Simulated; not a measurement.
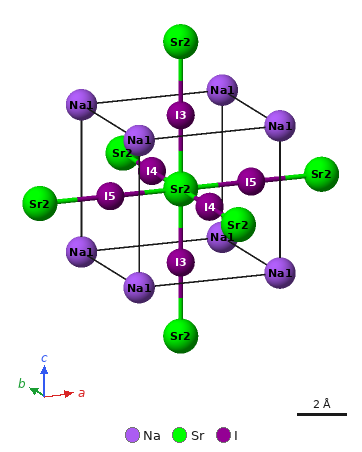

This is the input geometry for a relaxation of solid NaSrI₃ (built on the cubic perovskite type). The picture is a ball-and-stick view of the cell of the calculation, seen slightly off an axis.

Level of theory: DFT, r2SCAN+rVV10, plane waves, PAW.

The input:
```yaml
crystal:
  lattice:
    - [6.3036917762, 0.0, 0.0]
    - [0.0, 6.3036917762, 0.0]
    - [0.0, 0.0, 6.3036917762]
  atoms:
    - { symbol: Na, position: [0.0, 0.0, 0.0] }
    - { symbol: Sr, position: [0.5, 0.5, 0.5] }
    - { symbol: I, position: [0.5, 0.5, 0.0] }
    - { symbol: I, position: [0.5, 0.0, 0.5] }
    - { symbol: I, position: [0.0, 0.5, 0.5] }
kpoints:
  mp_grid: { grid: [4, 4, 4] }
hamiltonian:
  xc: r2scan
  dispersion: rvv10
scf:
  occupations: { method: fermi_dirac, width: 0.03 }
relax:
  f_tol: 0.01
  cell: {}
  max_steps: 120
```

Command:
```bash
dft run input.yaml --threads 2 --pin off --max-ram 2211MiB --backend cpu --events-out ev --progress --plain --runs-dir out
```

Q: What does the optimiser find from here?

A: The atoms keep their places relative to the cell (all moves are under 0.005 Å). Cell: a = b = c 6.304 → 6.344 Å (+0.6 %). Volume +1.9 %. Among the contacts that change: Sr2–I3 3.152 → 3.172 Å. The space group stays Pm-3m (No. 221). After 2 accepted moves (3 points after the start) the energy has fallen by 4.7 meV per cell of the calculation. All forces vanish by symmetry, so only the cell relaxes. Pressure: 0.31 GPa at the start and 0.01 GPa at the end. The SCF was repeated once at an unchanged geometry on a basis and grid sized afresh for the cell, which shifted the energy by 0.5 meV per cell of the calculation at most. The run took 49 s on 2 threads of Intel(R) Xeon(R) 6975P-C (Granite Rapids) (shared host), peak memory 1.3 GiB.

Final geometry:

```
Na Sr I
1.0
     6.34391    0.00000    0.00000
     0.00000    6.34391    0.00000
     0.00000    0.00000    6.34391
Na Sr I
1 1 3
Direct
  0.00000 0.00000 0.00000
  0.50000 0.50000 0.50000
  0.50000 0.50000 0.00000
  0.50000 0.00000 0.50000
  0.00000 0.50000 0.50000
```
